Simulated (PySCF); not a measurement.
**[C4H8]− (SMILES [CH2-][CH]CC): UHF/6-31G(d) (spherical functions, max memory mb 1860)**

Aim: the energy of [C4H8]−. The job is set up through a Python script.

The calculation is run with PySCF 2.14.0.

## Step 1: The structure to begin with

[C4H8]−: 12 atoms, total charge -1, spin state doublet. SMILES: `[CH2-][CH]CC`. Geometry: relaxed at GFN2-xTB.

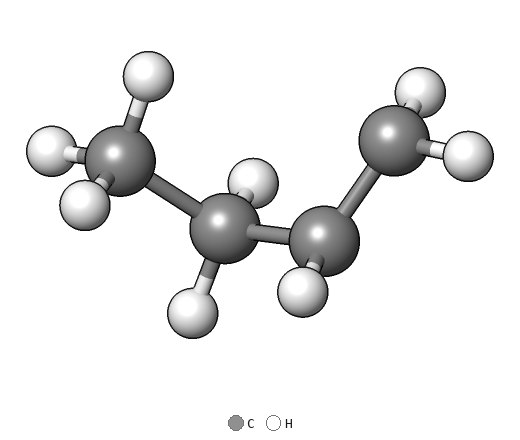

The structure, seen from a chosen angle (carbon grey, hydrogen white).

## Step 2: The energy at UHF/6-31G(d) (spherical functions, max memory mb 1860)

File job.py:

```python
# [CH2-][CH]CC
from pyscf import gto, scf

molecule = gto.Mole()
molecule.atom = '''
C       -1.076780       0.984960       1.167340
C       -0.963100       0.544870      -0.213440
C       -0.135860      -0.668070      -0.496690
C        1.407600      -0.479780      -0.376900
H       -1.315740       0.186280       1.886450
H       -1.735570       1.853290       1.318530
H       -0.784730       1.357110      -0.936870
H       -0.330430      -1.042210      -1.518790
H       -0.413300      -1.470200       0.201350
H        1.640900      -0.115190       0.621030
H        1.957380      -1.412850      -0.552180
H        1.749640       0.261790      -1.099830
'''
molecule.basis = '6-31g*'
molecule.spin = 1
molecule.charge = -1
molecule.max_memory = 1860
molecule.verbose = 3
molecule.build()

mf = scf.UHF(molecule)
mf.conv_tol = 1e-12
mf.kernel()

energy = mf.e_tot
print('E = %.10f Eh' % energy)
```

Started as:

```
$ OMP_NUM_THREADS=1 python job.py
```

Log:

```text
converged SCF energy = -155.981152299366  <S^2> = 0.76737574  2S+1 = 2.0173009
E = -155.9811522994 Eh
```

Wall time 1.9 s (1 thread of Arm Neoverse V1, shared host); peak memory 0.13 GiB.

## Step 3: What came out

At UHF/6-31G* (spherical functions, max memory mb 1860):

| quantity | value |
| --- | --- |
| total energy | -155.98115 Eh |
| HOMO energy (highest over α and β) | 0.63 eV |
| LUMO energy (lowest over α and β) | 11.13 eV |
| ⟨S²⟩ | 0.767 |

In words: The HOMO of this anion lies above zero, so its frontier levels hang on the basis. The HOMO lies at positive energy, 0.63 eV: the electron is unbound at this level or held by a compact basis; values depend on the basis.
